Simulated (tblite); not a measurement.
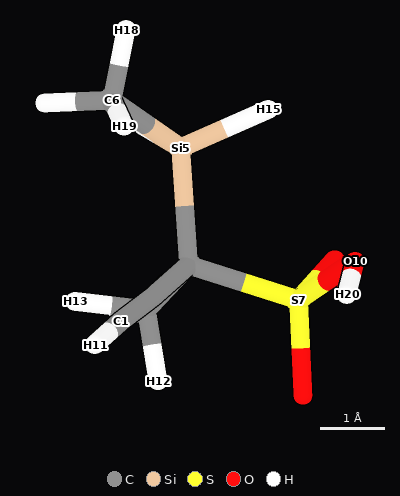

Fig. 1: The starting structure (stick view, seen at an oblique angle; atoms are numbered from 1 in the order of the input).

Run report: C$_{5}$H$_{10}$O$_{3}$SSi, geometry relaxation (part 1 of 2)

- system: C$_{5}$H$_{10}$O$_{3}$SSi
- method: GFN2-xTB geometry optimisation, gas phase (tblite 0.8.0)

It belongs to a series of runs on one base structure; here: H on C replaced by SO3H.

Input file:
```
{"job": {"kind": "relax", "xc": "GFN2-xTB", "basis": "xTB"}, "charge": 0, "multiplicity": 1}
C     -1.074100    -1.399800    -1.851400
C     -0.814700    -0.738500    -0.872700
C     -0.452200     0.037600     0.327000
C     -1.179200    -0.514300     1.523700
Si     1.372900     0.087800     0.539600
C      2.293800    -1.087800    -0.560500
S     -1.133600     1.693800     0.096200
O     -0.643200     2.483000     1.310200
O     -2.627500     1.647200     0.111200
O     -0.511200     2.441300    -1.260900
H     -1.341800    -1.967400    -2.730100
H     -2.290400    -0.443400     1.359400
H     -0.953800    -1.616800     1.575100
H     -0.860400    -0.039400     2.464500
H      1.865900     1.485900     0.353700
H      1.663800    -0.269800     1.958400
H      2.307100    -2.079000    -0.063200
H      3.381500    -0.785600    -0.599800
H      1.947000    -1.075200    -1.584300
H     -0.955000     2.150900    -2.099300
```

The first line tells a small driver script what to run in tblite; the rest is the geometry in Å.

Hardware: 1 CPU thread, shared host.

Command:
```bash
OMP_NUM_THREADS=1 python <driver script> task.json out
```

Log:
```
step      E/eV     max force
  0    -894.85260    5.523
  1    -895.53232    1.410
  2    -895.62748    1.017
  3    -895.71981    0.618
  4    -895.77065    0.585
  5    -895.79738    1.361
  6    -895.79674    1.822
  7    -895.82004    0.412
  8    -895.82997    0.340
  9    -895.85029    0.747
 10    -895.86272    0.615
 11    -895.87550    0.307
 12    -895.88718    0.347
 13    -895.89701    0.477
 14    -895.90280    0.315
 15    -895.90648    0.153
 16    -895.90999    0.212
 17    -895.91426    0.333
 18    -895.91931    0.297
 19    -895.92438    0.226
 20    -895.92941    0.189
 21    -895.93420    0.270
 22    -895.93856    0.229
 23    -895.94238    0.165
 24    -895.94607    0.166
 25    -895.94921    0.204
 26    -895.95180    0.187
 27    -895.95349    0.107
 28    -895.95464    0.068
 29    -895.95538    0.111
 30    -895.95602    0.087
 31    -895.95656    0.057
 32    -895.95713    0.061
 33    -895.95770    0.090
 34    -895.95822    0.073
 35    -895.95868    0.055
 36    -895.95917    0.052
 37    -895.95971    0.085
 38    -895.96031    0.090
 39    -895.96094    0.067
 40    -895.96168    0.087
 41    -895.96269    0.134
 42    -895.96405    0.177
 43    -895.96555    0.137
 44    -895.96679    0.086
 45    -895.96770    0.090
 46    -895.96840    0.132
 47    -895.96896    0.109
 48    -895.96943    0.057
 49    -895.96990    0.070
 50    -895.97047    0.104
 51    -895.97111    0.120
 52    -895.97171    0.077
 53    -895.97224    0.059
 54    -895.97284    0.099
 55    -895.97364    0.144
 56    -895.97464    0.135
 57    -895.97555    0.087
 58    -895.97630    0.097
 59    -895.97690    0.158
 60    -895.97779    0.161
 61    -895.97881    0.088
 62    -895.97945    0.041
 63    -895.97983    0.063
 64    -895.98026    0.085
 65    -895.98080    0.070
 66    -895.98145    0.066
 67    -895.98206    0.055
 68    -895.98265    0.087
 69    -895.98329    0.090
 70    -895.98396    0.062
 71    -895.98457    0.062
 72    -895.98511    0.054
 73    -895.98568    0.059
 74    -895.98630    0.051
 75    -895.98687    0.051
 76    -895.98738    0.070
 77    -895.98790    0.065
 78    -895.98853    0.059
 79    -895.98930    0.061
 80    -895.99016    0.059
 81    -895.99089    0.056
 82    -895.99158    0.060
 83    -895.99233    0.059
 84    -895.99320    0.055
 85    -895.99401    0.059
 86    -895.99457    0.085
 87    -895.99502    0.055
 88    -895.99555    0.047
 89    -895.99666    0.053
 90    -895.99737    0.077
 91    -895.99827    0.067
 92    -895.99889    0.057
 93    -895.99942    0.052
 94    -896.00004    0.057
 95    -896.00077    0.044
 96    -896.00139    0.043
 97    -896.00176    0.043
 98    -896.00205    0.056
 99    -896.00239    0.044
100    -896.00279    0.039
101    -896.00310    0.032
102    -896.00338    0.040
103    -896.00366    0.046
104    -896.00420    0.062
105    -896.00485    0.062
106    -896.00538    0.040
107    -896.00570    0.036
108    -896.00589    0.036
109    -896.00613    0.034
110    -896.00646    0.055
111    -896.00682    0.077
112    -896.00718    0.101
113    -896.00757    0.058
114    -896.00795    0.065
115    -896.00824    0.058
116    -896.00847    0.053
117    -896.00871    0.043
118    -896.00905    0.049
119    -896.00959    0.043
120    -896.00988    0.038
121    -896.01006    0.030
122    -896.01021    0.034
123    -896.01045    0.034
124    -896.01071    0.039
125    -896.01094    0.028
126    -896.01111    0.030
127    -896.01127    0.030
128    -896.01147    0.028
129    -896.01171    0.037
130    -896.01195    0.039
131    -896.01214    0.034
132    -896.01226    0.032
133    -896.01238    0.029
134    -896.01254    0.031
135    -896.01268    0.035
136    -896.01276    0.022
137    -896.01283    0.021
138    -896.01292    0.033
139    -896.01306    0.047
140    -896.01321    0.043
141    -896.01334    0.025
142    -896.01343    0.023
143    -896.01353    0.025
144    -896.01365    0.031
145    -896.01375    0.021
146    -896.01381    0.016
147    -896.01385    0.016
148    -896.01388    0.021
149    -896.01392    0.017
150    -896.01394    0.012
151    -896.01396    0.012
152    -896.01397    0.016
153    -896.01399    0.015
154    -896.01401    0.009
```

Trajectory as extended XYZ (Å, eV, eV/Å), 11 of the 155 frames kept, from step=0 to step=154:
```
20
Properties=species:S:1:pos:R:3:forces:R:3 step=0 energy=-894.85260
C    -1.0741   -1.3998   -1.8514   -0.0320   0.2340   0.1470
C    -0.8147   -0.7385   -0.8727   -0.1450   0.0660  -0.1400
C    -0.4522    0.0376    0.3270   -1.5890  -1.1140  -1.8920
C    -1.1792   -0.5143    1.5237   -0.8320  -1.2240   0.1800
Si    1.3729    0.0878    0.5396    1.7210   1.7940   1.2820
C     2.2938   -1.0878   -0.5605    1.7820  -0.4410   0.1550
S    -1.1336    1.6938    0.0962   -1.6290   3.0810   4.2840
O    -0.6432    2.4830    1.3102   -0.6570  -2.0640  -3.6320
O    -2.6275    1.6472    0.1112    2.8780  -0.1600  -1.1260
O    -0.5112    2.4413   -1.2609   -0.9880  -1.3410  -0.1600
H    -1.3418   -1.9674   -2.7301    0.2810   0.5380   0.8860
H    -2.2904   -0.4434    1.3594    1.0270   0.2010   0.3920
H    -0.9538   -1.6168    1.5751   -0.1240   0.9100   0.1520
H    -0.8604   -0.0394    2.4645   -0.3520  -0.0760  -0.5470
H     1.8659    1.4859    0.3537   -0.2170  -0.4660  -0.0530
H     1.6638   -0.2698    1.9584   -0.1440   0.0290  -0.2810
H     2.3071   -2.0790   -0.0632   -0.1990   0.4050  -0.8860
H     3.3815   -0.7856   -0.5998   -1.1300  -0.2530   0.0710
H     1.9470   -1.0752   -1.5843   -0.0980  -0.5040   0.0020
H    -0.9550    2.1509   -2.0993    0.4450   0.3850   1.1650
20
Properties=species:S:1:pos:R:3:forces:R:3 step=15 energy=-895.90648
C    -1.1048   -1.3390   -1.8751    0.0150  -0.0150   0.0040
C    -0.8314   -0.6918   -0.9040   -0.0030  -0.0870   0.0200
C    -0.4687   -0.0100    0.2964   -0.0440  -0.0530   0.0510
C    -1.2025   -0.5697    1.5033   -0.0320  -0.0660   0.0860
Si    1.4207    0.2007    0.5636    0.0540   0.0200   0.0350
C     2.3227   -1.0573   -0.5416    0.0150   0.0170  -0.0200
S    -1.1036    1.6650    0.1783   -0.0540  -0.0120  -0.0170
O    -0.5941    2.4441    1.2590    0.1450  -0.0300  -0.0380
O    -2.5161    1.6703   -0.0558   -0.0870   0.0020  -0.0340
O    -0.4134    2.1796   -1.1973    0.0450   0.0190  -0.0180
H    -1.3388   -1.9276   -2.7106   -0.0380   0.0680  -0.0650
H    -2.2786   -0.4571    1.3758   -0.0070   0.0290  -0.0480
H    -0.9818   -1.6242    1.6455    0.0720  -0.0680   0.0170
H    -0.9009   -0.0124    2.3858   -0.0400   0.0080   0.0610
H     1.8684    1.5639    0.3043   -0.0250  -0.0200  -0.0410
H     1.6180   -0.1846    1.9693    0.0320   0.0770   0.0580
H     2.2611   -2.0653   -0.1408   -0.0780   0.0320  -0.0140
H     3.3772   -0.8120   -0.6070    0.0010   0.0310   0.0170
H     1.9248   -1.0783   -1.5520   -0.0080  -0.0050  -0.0110
H    -1.0633    2.1164   -1.9000    0.0390   0.0530  -0.0430
20
Properties=species:S:1:pos:R:3:forces:R:3 step=31 energy=-895.95656
C    -1.1235   -1.3153   -1.8944   -0.0040   0.0150  -0.0030
C    -0.8284   -0.7650   -0.8710   -0.0330  -0.0110  -0.0140
C    -0.4741   -0.0916    0.3365    0.0240   0.0000  -0.0170
C    -1.2217   -0.6274    1.5474    0.0200   0.0110  -0.0170
Si    1.4074    0.2472    0.5741    0.0230  -0.0040   0.0130
C     2.2924   -1.0230   -0.5300   -0.0140   0.0140   0.0140
S    -1.0530    1.5967    0.1567   -0.0360   0.0040   0.0170
O    -0.4808    2.3696    1.2134    0.0010   0.0120   0.0010
O    -2.4641    1.6843   -0.0708   -0.0520   0.0150   0.0170
O    -0.3427    2.0449   -1.2361    0.0470   0.0010   0.0150
H    -1.3850   -1.8041   -2.7848    0.0010  -0.0070   0.0020
H    -2.2963   -0.5507    1.3776    0.0180  -0.0210  -0.0050
H    -0.9662   -1.6690    1.7374    0.0240   0.0250  -0.0020
H    -0.9704   -0.0250    2.4176    0.0010  -0.0130   0.0040
H     1.8332    1.5913    0.2009   -0.0160  -0.0420  -0.0210
H     1.6437    0.0042    2.0069   -0.0140   0.0170  -0.0160
H     2.1697   -2.0371   -0.1609   -0.0110   0.0190  -0.0080
H     3.3561   -0.8147   -0.5669   -0.0220  -0.0200   0.0160
H     1.9079   -0.9968   -1.5468    0.0380  -0.0090   0.0070
H    -1.0092    2.1924   -1.9098    0.0040  -0.0060  -0.0030
20
Properties=species:S:1:pos:R:3:forces:R:3 step=46 energy=-895.96840
C    -1.1544   -1.2957   -1.9103    0.0150   0.0580   0.0580
C    -0.8631   -0.7418   -0.8872   -0.0170  -0.0800  -0.1040
C    -0.4933   -0.0825    0.3211   -0.0130   0.0200  -0.0130
C    -1.1888   -0.6560    1.5434   -0.0010   0.0130   0.0080
Si    1.3868    0.2711    0.5376   -0.0300   0.0190  -0.0030
C     2.2843   -1.0424   -0.5001    0.0120  -0.0220  -0.0100
S    -1.0690    1.6099    0.1757    0.0100  -0.0030  -0.0030
O    -0.4857    2.3534    1.2475    0.0130   0.0160  -0.0080
O    -2.4771    1.7327   -0.0579    0.0290  -0.0320   0.0010
O    -0.3270    2.0635   -1.2021   -0.0350   0.0190   0.0110
H    -1.4159   -1.7822   -2.8011   -0.0150  -0.0150  -0.0210
H    -2.2684   -0.6758    1.3912    0.0230  -0.0160  -0.0250
H    -0.8369   -1.6671    1.7452   -0.0210   0.0170   0.0100
H    -0.9779   -0.0201    2.4003    0.0050  -0.0080   0.0130
H     1.8108    1.5849    0.0738    0.0160   0.0070   0.0160
H     1.6001    0.1071    1.9824    0.0420   0.0090   0.0050
H     2.0789   -2.0548   -0.1686   -0.0230  -0.0040   0.0410
H     3.3552   -0.8886   -0.4377    0.0100  -0.0180   0.0130
H     2.0015   -0.9853   -1.5478    0.0020   0.0170  -0.0070
H    -0.9652    2.1804   -1.9084   -0.0210   0.0030   0.0190
20
Properties=species:S:1:pos:R:3:forces:R:3 step=62 energy=-895.97945
C    -1.1889   -1.2659   -1.9408    0.0190   0.0080   0.0050
C    -0.8525   -0.7252   -0.9250   -0.0070  -0.0170   0.0030
C    -0.4731   -0.0746    0.2867    0.0010   0.0150   0.0070
C    -1.1479   -0.6693    1.5113   -0.0040  -0.0100  -0.0070
Si    1.3987    0.3089    0.5090    0.0260  -0.0120  -0.0150
C     2.2805   -1.0752   -0.4485   -0.0020  -0.0140   0.0050
S    -1.0792    1.6080    0.1899    0.0070   0.0190  -0.0120
O    -0.4762    2.3313    1.2649    0.0020   0.0300  -0.0160
O    -2.4950    1.7047   -0.0022    0.0100  -0.0020   0.0140
O    -0.3857    2.1184   -1.1903   -0.0210   0.0050  -0.0190
H    -1.4747   -1.7538   -2.8240   -0.0010   0.0060  -0.0150
H    -2.2200   -0.7628    1.3408   -0.0130   0.0110   0.0050
H    -0.7404   -1.6521    1.7410    0.0120  -0.0120   0.0110
H    -0.9889   -0.0026    2.3567   -0.0010  -0.0270  -0.0040
H     1.8282    1.6035   -0.0009   -0.0040   0.0080  -0.0330
H     1.6454    0.2046    1.9526   -0.0320   0.0020   0.0260
H     1.9473   -2.0590   -0.1317    0.0240  -0.0120   0.0010
H     3.3500   -1.0176   -0.2831   -0.0120  -0.0150  -0.0040
H     2.1043   -1.0045   -1.5187    0.0070   0.0090   0.0180
H    -1.0370    2.1939   -1.8908   -0.0120   0.0060   0.0300
```

Run time: the GFN2-xTB geometry optimisation behind this (20 atoms in its input) took 4.7 s on one thread of Intel Xeon at 2.5 GHz, with a peak memory of 0.18 GiB. The machine was shared, so the time is rough.
